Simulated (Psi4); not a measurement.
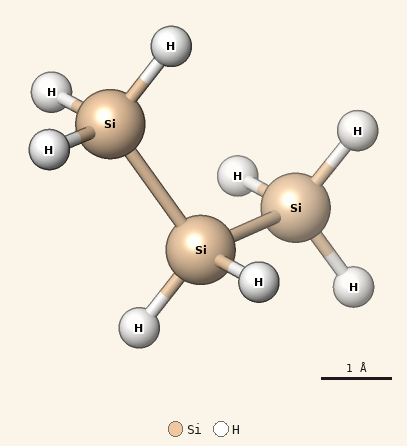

The structure (ball-and-stick view, seen at a tilt). Bond lengths as drawn: H–Si 1.49 Å and Si–Si 2.34 Å.

**Si$_{3}$H$_{8}$: property calculation**

- system: Si$_{3}$H$_{8}$
- method: wB97M-V/def2-SVPD, RKS (Psi4 1.11)

The geometry comes from this level: PBE0-D4/def2-TZVP.

## The input (job.in)
```
memory 1600 MB

molecule {
  0 1
  Si    -1.292570     1.366730    -0.525270
  Si    -0.462570    -0.807300    -0.296320
  Si     1.631930    -0.774400     0.742750
  H     -2.625850     1.367720    -1.185120
  H     -0.354030     2.180440    -1.344070
  H     -1.422540     2.000090     0.814640
  H     -0.343400    -1.440160    -1.640160
  H     -1.410380    -1.620800     0.516390
  H      1.515950    -0.154940     2.090430
  H      2.583820     0.031780    -0.068050
  H      2.179610    -2.149160     0.894770
  symmetry c1
}

set {
  basis                def2-SVPD
  puream               true
  scf_type             pk
  dft_radial_points    99
  dft_spherical_points 590
}

E, wfn = energy("wb97m-v", return_wfn=True)
oeprop(wfn, "DIPOLE", "QUADRUPOLE", "MULLIKEN_CHARGES", "LOWDIN_CHARGES")
```

Machine: 1 thread of AMD EPYC (Zen 5), 24 GiB of memory available, shared host.

Command:
```bash
psi4 -n 1 job.in job.out
```

## Output
```
Psi4 1.11 release

   => Loading Basis Set <=

    Name: DEF2-SVPD
    Role: ORBITAL
    Keyword: BASIS

         ---------------------------------------------------------
                                   SCF
                              RKS Reference
                        1 Threads,   1525 MiB Core
         ---------------------------------------------------------

  ==> Geometry <==

    Molecular point group: c1
    Full point group: C1

    Geometry (in Angstrom), charge = 0, multiplicity = 1:

       Center              X                  Y                   Z               Mass
    ------------   -----------------  -----------------  -----------------  -----------------
         SI          -1.256448996121     1.429751358262    -0.502156879861    27.976926534650
         SI          -0.426448996121    -0.744278641738    -0.273206879861    27.976926534650
         SI           1.668051003879    -0.711378641738     0.765863120139    27.976926534650
         H           -2.589728996121     1.430741358262    -1.162006879861     1.007825032230
         H           -0.317908996121     2.243461358262    -1.320956879861     1.007825032230
         H           -1.386418996121     2.063111358262     0.837753120139     1.007825032230
         H           -0.307278996121    -1.377138641738    -1.617046879861     1.007825032230
         H           -1.374258996121    -1.557778641738     0.539503120139     1.007825032230
         H            1.552071003879    -0.091918641738     2.113543120139     1.007825032230
         H            2.619941003879     0.094801358262    -0.044936879861     1.007825032230
         H            2.215731003879    -2.086138641738     0.917883120139     1.007825032230

  Running in c1 symmetry.

  Rotational constants: A =      0.30340  B =      0.06740  C =      0.05852 [cm^-1]
  Rotational constants: A =   9095.55753  B =   2020.46162  C =   1754.38262 [MHz]
  Nuclear repulsion =  193.117837117706443

  Charge       = 0
  Multiplicity = 1
  Electrons    = 50
  Nalpha       = 25
  Nbeta        = 25

  ==> Algorithm <==

  SCF Algorithm Type is PK.
  DIIS enabled.
  MOM disabled.
  Fractional occupation disabled.
  Guess Type is SAD.
  Energy threshold   = 1.00e-06
  Density threshold  = 1.00e-06
  Integral threshold = 1.00e-12

  ==> Primary Basis <==

  Basis Set: DEF2-SVPD
    Blend: DEF2-SVPD
    Number of shells: 62
    Number of basis functions: 136
    Number of Cartesian functions: 142
    Spherical Harmonics?: true
    Max angular momentum: 2

  ==> DFT Potential <==

   => LibXC <=

    Version 7.1.2

   => Composite Functional: WB97M-V <=

    wB97M-V Hyb-GGA Exchange-Correlation Functional

    Deriv               =              1
    GGA                 =           TRUE
    Meta                =           TRUE

    Exchange Hybrid     =           TRUE
    MP2 Hybrid          =          FALSE

   => Exchange-Correlation Functionals <=

    1.0000   wB97M-V exchange-correlation functional

   => Exact (HF) Exchange <=

    0.8500            HF,LR [omega = 0.3000]
    0.1500               HF

   => LibXC Density Thresholds  <==

    XC_HYB_MGGA_XC_WB97M_V:  1.00E-13

   => VV10 Non-Local Parameters <=

    VV10 B              =     6.0000E+00
    VV10 C              =     1.0000E-02

   => Molecular Quadrature <=

    Radial Scheme          =       TREUTLER
    Pruning Scheme         =           NONE
    Nuclear Scheme         =       TREUTLER

    Blocking Scheme        =         OCTREE
    BS radius alpha        =              1
    Pruning alpha          =              1
    Radial Points          =             99
    Spherical Points       =            590
    Total Points           =         611148
    Total Blocks           =           4324
    Max Points             =            256
    Max Functions          =            134
    Weights Tolerance      =       1.00E-15

  ==> Integral Setup <==

  Using integral reordering PK algorithm.
  Sizing the integral batches needed.
  Building batch lookup table.
   Calculation information:
      Number of atoms:                  11
      Number of AO shells:              62
      Number of primitives:            108
      Number of atomic orbitals:       142
      Number of basis functions:       136

      Integral cutoff                 1.00e-12
      Number of threads:                 1

	Batch   1 pq = [       0,    9316] index = [             0,43398586] size =     43398586
  Task number: 2
  Buffer size: 30375000
  Buffer per thread: 2
  We computed 1809827 shell quartets total.
  Whereas there are 1908081 unique shell quartets.

  Computing range-separated integrals for PK
  wK Task number: 1
  wK Buffer size: 60750000
  wK Buffer per thread: 1
  We computed 1736621 wK shell quartets total.
  Whereas there are 1908081 wK unique shell quartets.

  ==> DiskJK: Disk-Based J/K Matrices <==

    J tasked:                  Yes
    K tasked:                  Yes
    wK tasked:                 Yes
    Omega:               3.000E-01
    Memory [MiB]:             1029
    Schwarz Cutoff:          1E-12

  Cached 2.3% of DFT collocation blocks in 0.115 [GiB].

  Minimum eigenvalue in the overlap matrix is 3.1144574854E-04.
  Reciprocal condition number of the overlap matrix is 3.8767863160E-05.
    Using symmetric orthogonalization.

  ==> Pre-Iterations <==

  SCF Guess: Superposition of Atomic Densities via on-the-fly atomic UHF (no occupation information).

   -------------------------
    Irrep   Nso     Nmo
   -------------------------
     A        136     136
   -------------------------
    Total     136     136
   -------------------------

  ==> Iterations <==

                        Total Energy        Delta E     RMS |[F,P]|

   @RKS iter SAD:  -872.17324205321211   -8.72173e+02   0.00000e+00
   @RKS iter   1:  -872.86893867271840   -6.95697e-01   1.29931e-03 DIIS/ADIIS
   @RKS iter   2:  -872.89410051421225   -2.51618e-02   4.92967e-04 DIIS/ADIIS
   @RKS iter   3:  -872.89753805252030   -3.43754e-03   1.07124e-04 DIIS/ADIIS
   @RKS iter   4:  -872.89795132672305   -4.13274e-04   3.22988e-05 DIIS
   @RKS iter   5:  -872.89797952176446   -2.81950e-05   4.90602e-06 DIIS
   @RKS iter   6:  -872.89798023053731   -7.08773e-07   1.04028e-06 DIIS
   @RKS iter   7:  -872.89798026182427   -3.12870e-08   2.31467e-07 DIIS
  Energy and wave function converged.

  ==> Post-Iterations <==

   Electrons on quadrature grid:
      Ntotal   =   49.9999979062 ; deviation = -2.094e-06

    Orbital Energies [Eh]
    ---------------------

    Doubly Occupied:

       1A    -66.401492     2A    -66.401461     3A    -66.397328
       4A     -5.448178     5A     -5.448163     6A     -5.445028
       7A     -3.765853     8A     -3.765826     9A     -3.765584
      10A     -3.765572    11A     -3.765556    12A     -3.765550
      13A     -3.762577    14A     -3.762393    15A     -3.762371
      16A     -0.697157    17A     -0.649819    18A     -0.595759
      19A     -0.470273    20A     -0.457175    21A     -0.445066
      22A     -0.443863    23A     -0.428529    24A     -0.396184
      25A     -0.367928

    Virtual:

      26A      0.047404    27A      0.054585    28A      0.054605
      29A      0.070122    30A      0.071383    31A      0.082011
      32A      0.092944    33A      0.107950    34A      0.116823
      35A      0.117942    36A      0.119483    37A      0.140685
      38A      0.154733    39A      0.159179    40A      0.179056
      41A      0.182589    42A      0.189647    43A      0.192270
      44A      0.194758    45A      0.220285    46A      0.227568
      47A      0.263399    48A      0.269615    49A      0.275429
      50A      0.278510    51A      0.282262    52A      0.286287
      53A      0.290541    54A      0.297884    55A      0.317025
      56A      0.318303    57A      0.324824    58A      0.341650
      59A      0.342696    60A      0.347923    61A      0.364417
      62A      0.368337    63A      0.371180    64A      0.382313
      65A      0.389711    66A      0.404040    67A      0.408618
      68A      0.409151    69A      0.442448    70A      0.443616
      71A      0.445860    72A      0.457973    73A      0.470411
      74A      0.489097    75A      0.507015    76A      0.512437
      77A      0.515017    78A      0.539706    79A      0.541680
      80A      0.562482    81A      0.583356    82A      0.638136
      83A      0.658038    84A      0.690622    85A      0.697156
      86A      0.718002    87A      0.724222    88A      0.727282
      89A      0.743324    90A      0.743835    91A      0.753265
      92A      0.781695    93A      0.816327    94A      0.818330
      95A      0.831069    96A      0.845342    97A      0.848656
      98A      0.864024    99A      0.872695   100A      0.878533
     101A      0.880157   102A      0.940131   103A      0.979762
     104A      1.037477   105A      1.095895   106A      1.105671
     107A      1.105885   108A      1.109677   109A      1.127889
     110A      1.130891   111A      1.178070   112A      1.237073
     113A      1.649995   114A      1.675232   115A      1.747251
     116A      1.750496   117A      1.755443   118A      1.776355
     119A      1.781256   120A      1.835128   121A      1.844452
     122A      1.858770   123A      1.866069   124A      1.947408
     125A      1.949906   126A      1.954643   127A      1.959911
     128A      1.968327   129A      2.098536   130A      2.107349
     131A      2.156100   132A      2.274171   133A      2.292891
     134A      2.300957   135A      2.303058   136A      2.326159

    Final Occupation by Irrep:
              A
    DOCC [    25 ]
    NA   [    25 ]
    NB   [    25 ]

  @RKS Final Energy:  -872.89798026182427

   => Energetics <=

    Nuclear Repulsion Energy =            193.1178371177064435
    One-Electron Energy =               -1592.4092713021505006
    Two-Electron Energy =                 575.6684787228990672
    DFT Exchange-Correlation Energy =     -49.4794599422126353
    Empirical Dispersion Energy =           0.0000000000000000
    VV10 Nonlocal Energy =                  0.2044351419334081
    Total Energy =                       -872.8979802618242729

Computation Completed

Properties will be evaluated at   0.000000,   0.000000,   0.000000 [a0]

Properties computed using the SCF density matrix

 Multipole Moments:

 ------------------------------------------------------------------------------------
     Multipole            Electronic (a.u.)      Nuclear  (a.u.)        Total (a.u.)
 ------------------------------------------------------------------------------------

 L = 1.  Multiply by 2.5417464519 to convert [e a0] to [Debye]
 Dipole X            :         -0.4020483            0.3860525           -0.0159958
 Dipole Y            :         -0.7014998            0.6736078           -0.0278919
 Dipole Z            :         -0.2572479            0.2470364           -0.0102115
 Magnitude           :                                                    0.0337358

 ------------------------------------------------------------------------------------

	total time  =        124 seconds =       2.07 minutes

Properties will be evaluated at   0.000000,   0.000000,   0.000000 [a0]
OEProp: No title given, name of density matrix used for the following properties is 'SCF density'

 Multipole Moments:

 ------------------------------------------------------------------------------------
     Multipole            Electronic (a.u.)      Nuclear  (a.u.)        Total (a.u.)
 ------------------------------------------------------------------------------------

 L = 1.  Multiply by 2.5417464519 to convert [e a0] to [Debye]
 Dipole X            :         -0.4020483            0.3860525           -0.0159958
 Dipole Y            :         -0.7014998            0.6736078           -0.0278919
 Dipole Z            :         -0.2572479            0.2470364           -0.0102115
 Magnitude           :                                                    0.0337358

 L = 2.  Multiply by 1.3450342976 to convert [e a0^2] to [Debye ang]
 Quadrupole XX       :       -351.0916975          316.0258282          -35.0658693
 Quadrupole XY       :        166.3047933         -166.2339316            0.0708617
 Quadrupole XZ       :       -127.2078044          127.0185819           -0.1892225
 Quadrupole YY       :       -261.8232076          226.7195964          -35.1036112
 Quadrupole YZ       :         65.9088491          -65.9099604           -0.0011114
 Quadrupole ZZ       :       -123.3329619           88.5674528          -34.7655091
 Traceless XX        :       -105.6757419          105.5882024           -0.0875395
 Traceless YY        :        -16.4072519           16.2819706           -0.1252813
 Traceless ZZ        :        122.0829938         -121.8701730            0.2128208

 ------------------------------------------------------------------------------------
  Mulliken Charges: (a.u.)
   Center  Symbol    Alpha    Beta     Spin     Total
       1    SI     7.37240  7.37240  0.00000 -0.74479
       2    SI     7.30130  7.30130  0.00000 -0.60261
       3    SI     7.37240  7.37240  0.00000 -0.74479
       4     H     0.37271  0.37271  0.00000  0.25457
       5     H     0.37035  0.37035  0.00000  0.25929
       6     H     0.37036  0.37036  0.00000  0.25928
       7     H     0.36352  0.36352  0.00000  0.27296
       8     H     0.36353  0.36353  0.00000  0.27293
       9     H     0.37036  0.37036  0.00000  0.25928
      10     H     0.37035  0.37035  0.00000  0.25930
      11     H     0.37271  0.37271  0.00000  0.25457

   Total alpha = 25.00000, Total beta = 25.00000, Total charge =  0.00000

  Lowdin Charges: (a.u.)
   Center  Symbol    Alpha    Beta     Spin     Total
       1    SI     6.77824  6.77824  0.00000  0.44352
       2    SI     6.87104  6.87104  0.00000  0.25792
       3    SI     6.77824  6.77824  0.00000  0.44352
       4     H     0.57272  0.57272  0.00000 -0.14543
       5     H     0.57086  0.57086  0.00000 -0.14172
       6     H     0.57087  0.57087  0.00000 -0.14173
       7     H     0.57180  0.57180  0.00000 -0.14360
       8     H     0.57180  0.57180  0.00000 -0.14360
       9     H     0.57086  0.57086  0.00000 -0.14172
      10     H     0.57086  0.57086  0.00000 -0.14173
      11     H     0.57272  0.57272  0.00000 -0.14544

  Total alpha = 25.00000, Total beta = 25.00000, Total charge =  0.00000

    Psi4 run time: 0:02:04.02
```

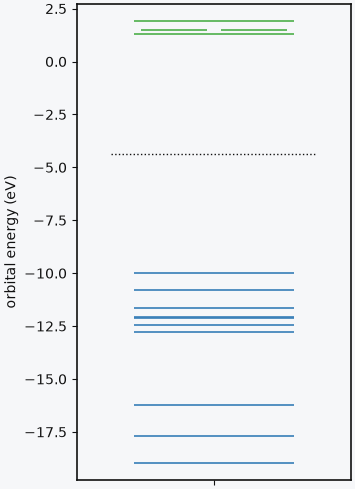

Orbital energies near the frontier; the dotted line parts filled from empty levels, and levels within 0.02 eV of each other stand side by side. Highest filled −10.01 eV, lowest empty 1.29 eV, 11.30 eV apart.

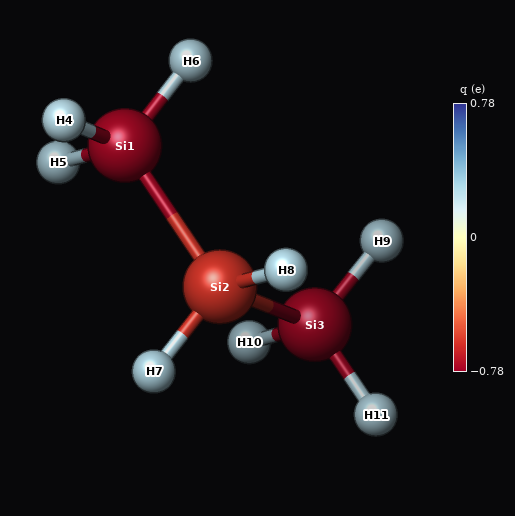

Mulliken charges, as the colour of each atom (ball-and-stick view, seen at an oblique angle; atoms are numbered from 1 in the order of the input; Mulliken charges depend strongly on the basis). By element: Si −0.74 to −0.60 and H +0.25 to +0.27 e.

## Key numbers

```tsv
quantity	value
outcome	converged
total energy	−872.897980 hartree
basis functions	136
HOMO	−10.01 eV
LUMO	1.29 eV
dipole moment	0.09 D
wall time	2.1 min
peak memory	1.1 GiB
```
